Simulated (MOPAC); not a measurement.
# SnSiH3ClO (SMILES [SiH3][O][Sn][Cl]): AM1

What is the vertical ionisation energy of SnSiH3ClO at AM1? 

The results are computed with MOPAC 23.2.5.

6 further runs of the same task are left out: 6 set aside as unsound or not needed.

## Step 1: The structure to begin with

SnSiH3ClO has 7 atoms, charge 0, and is taken as a singlet. As SMILES, `[SiH3][O][Sn][Cl]`. The shape was relaxed beforehand at AM1. This is one conformer, not always the lowest.

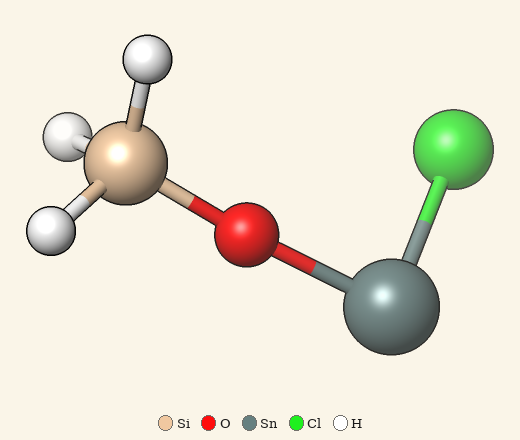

Viewed from a chosen angle; silicon light orange, oxygen red, tin teal, chlorine green, hydrogen white.

## Step 2: The harmonic vibrations at AM1

Contents of clh3osisn.mop:

```
AM1 THERMO FORCE AUX(PRECISION=9) THREADS=1
ClH3OSiSn
[SiH3][O][Sn][Cl]
Si     0.025755 +1     1.243139 +1     0.251782 +1
O      0.002028 +1    -0.436784 +1     0.578713 +1
Sn    -0.029185 +1    -2.413304 +1     0.791279 +1
Cl    -0.038543 +1    -2.773432 +1    -1.562706 +1
H     -1.156190 +1     1.652162 +1    -0.498573 +1
H      0.040629 +1     1.991766 +1     1.505322 +1
H      1.214256 +1     1.617271 +1    -0.506336 +1
```

Launch:

```bash
$ mopac clh3osisn.mop
```

clh3osisn.out (excerpt; [...] marks lines left out):

```text
MOPAC v23.2.5
AM1 CALCULATION RESULTS
[...]
           Empirical Formula: H3 O Si Sn Cl  =     7 atoms
      MOLECULAR POINT GROUP   :   Cs
[...]
 DIPOLE           X         Y         Z       TOTAL
 POINT-CHG.     4.916    -5.444    -0.104     7.336
 HYBRID        -2.665     1.417     0.029     3.019
 SUM            2.251    -4.027    -0.075     4.614
          GRADIENT NORM =   0.05669
[...]
         ENERGY IS NOT MEANINGFULL. ZERO POINT ENERGY PRINTED
[...]
 FREQUENCY           -29.56         Si1 -- H 7         +33.3% (-99.9%)      0.0%
[...]
 FREQUENCY            56.72         Si1 -- O 2         +23.1% (491.9%)      0.2%
[...]
 FREQUENCY          1061.97         Si1 -- O 2         +51.3% ( 98.6%)     99.9%
[...]
 FREQUENCY          2238.11         Si1 -- H 6         +72.1% ( 85.6%)     99.7%
[...]
 FREQUENCY          2241.19         Si1 -- H 7         +49.7% ( 71.1%)     98.6%
[...]
 FREQUENCY          2248.91         Si1 -- H 5         +36.3% ( 59.6%)     98.0%
[...]
   TEMP. (K)   PARTITION FUNCTION   H.O.F.    ENTHALPY  HEAT CAPACITY ENTROPY
                                   KCAL/MOL   CAL/MOLE    CAL/K/MOL  CAL/K/MOL
 298.00  VIB.     0.1995D+03                  2658.1302    15.0008    19.4437
         ROT.     0.4571D+06                   888.2803     2.9808    28.8793
         INT.     0.9119D+08                  3546.4105    17.9816    48.3230
         TRA.     0.2760D+28                  1480.4672     4.9680    41.8005
         TOT.                     -100.038    5026.8777    22.9496    90.1236
 200.00  VIB.     0.4173D+02                  1352.5145    11.5112    14.1774
         ROT.     0.2513D+06                   596.1613     2.9808    27.6906
[...]
           FORCE CONSTANT IN CARTESIAN COORDINATES (Millidynes/A)
    ATOM   CHEMICAL       X               Y               Z
   NUMBER   SYMBOL  FORCE CONSTANT  FORCE CONSTANT  FORCE CONSTANT
      1      Si        6.767187        4.272685        4.371895
      2       O        8.663392        0.590292        0.459076
      3      Sn        3.893850        1.284518        0.048180
      4      Cl        0.086745        1.239823        0.001492
      5       H        0.634541        0.831726        1.957711
      6       H        0.599980        2.580106        0.246076
      7       H        0.631868        0.762371        2.029738
[...]
 * JOB ENDED NORMALLY *
[...]
```

It took 0.1 s on 1 thread of AMD EPYC 9R45 (Zen 5), shared host.

## Step 3: The doublet cation: the energy at AM1

Contents of input.mop:

```
DISP CHARGE=1 UHF 1SCF AM1 AUX(PRECISION=9) THREADS=1
ClH3OSiSn

Si 0.025755 1 1.243139 1 0.251782 1
O 0.002028 1 -0.436784 1 0.578713 1
Sn -0.029185 1 -2.413304 1 0.791279 1
Cl -0.038543 1 -2.773432 1 -1.562706 1
H -1.156190 1 1.652162 1 -0.498573 1
H 0.040629 1 1.991766 1 1.505322 1
H 1.214256 1 1.617271 1 -0.506336 1
```

Launch:

```bash
$ mopac input.mop
```

input.out (excerpt; [...] marks lines left out):

```text
MOPAC v23.2.5
AM1 CALCULATION RESULTS
[...]
           Empirical Formula: H3 O Si Sn Cl  =     7 atoms
      MOLECULAR POINT GROUP   :   Cs
[...]
     SCF FIELD WAS ACHIEVED
[...]
                              SUM =        100.05958 KCAL/MOL = FINAL HEAT OF FORMATION
          TOTAL ENERGY            =       -878.67126 EV
          ELECTRONIC ENERGY       =      -1964.31918 EV
          CORE-CORE REPULSION     =       1085.64792 EV
          COSMO AREA              =        155.29 SQUARE ANGSTROMS
          COSMO VOLUME            =        153.34 CUBIC ANGSTROMS
          IONIZATION POTENTIAL    =         14.024286 EV
          ALPHA SOMO LUMO (EV)    =        -14.116 -3.902
          BETA  SOMO LUMO (EV)    =        -14.024 -8.377
          NO. OF ALPHA ELECTRONS  =         12
          NO. OF BETA  ELECTRONS  =         11
          MOLECULAR WEIGHT        =        201.2516         POINT GROUP:  Cs
[...]
                             CARTESIAN COORDINATES
   1   Si        0.025755000     1.243139000     0.251782000
   2    O        0.002028000    -0.436784000     0.578713000
   3   Sn       -0.029185000    -2.413304000     0.791279000
   4   Cl       -0.038543000    -2.773432000    -1.562706000
   5    H       -1.156190000     1.652162000    -0.498573000
   6    H        0.040629000     1.991766000     1.505322000
   7    H        1.214256000     1.617271000    -0.506336000
           Empirical Formula: H3 O Si Sn Cl  =     7 atoms
      MOLECULAR POINT GROUP   :   Cs
[...]
              NET ATOMIC CHARGES AND DIPOLE CONTRIBUTIONS
  ATOM NO.   TYPE          CHARGE      No. of ELECS.   s-Pop       p-Pop
    1         Si           1.126314        2.8737     0.81206     2.06162
    2          O          -1.026197        7.0262     1.81928     5.20691
    3         Sn           1.923978        2.0760     1.43189     0.64413
    4         Cl          -0.363662        7.3637     1.97739     5.38628
    5          H          -0.215665        1.2157     1.21566
    6          H          -0.229334        1.2293     1.22933
    7          H          -0.215434        1.2154     1.21543
 DIPOLE           X         Y         Z       TOTAL
 POINT-CHG.    -0.082    -5.768     6.613     8.776
 HYBRID         0.022     1.304     0.011     1.304
 SUM           -0.060    -4.464     6.624     7.988
[...]
                    (S**2)  =    0.763294
[...]
 * JOB ENDED NORMALLY *
[...]
```

Wall time 0.04 s (1 thread of AMD EPYC 9R45 (Zen 5), shared host).

## Step 4: What came out

At AM1:

```
                                          quantity                 value
                     run 2, AM1: heat of formation       -100.0 kcal/mol
            run 2, AM1: lowest harmonic wavenumber  30i cm⁻¹ (imaginary)
           run 2, AM1: highest harmonic wavenumber             2249 cm⁻¹
                      doublet cation: total energy          -32.29057 Eh
        doublet cation: HOMO energy (over α and β)             -14.02 eV
        doublet cation: LUMO energy (over α and β)              -8.38 eV
                 doublet cation: heat of formation        100.1 kcal/mol
                              doublet cation: ⟨S²⟩                 0.763
vertical ionisation energy (to the doublet cation)              8.677 eV
```

What this shows: The vertical ionisation energy comes to 8.68 eV (837 kJ/mol). 1 mode is imaginary (lowest 30i cm⁻¹); so small a value may be numerical noise or a very soft motion.
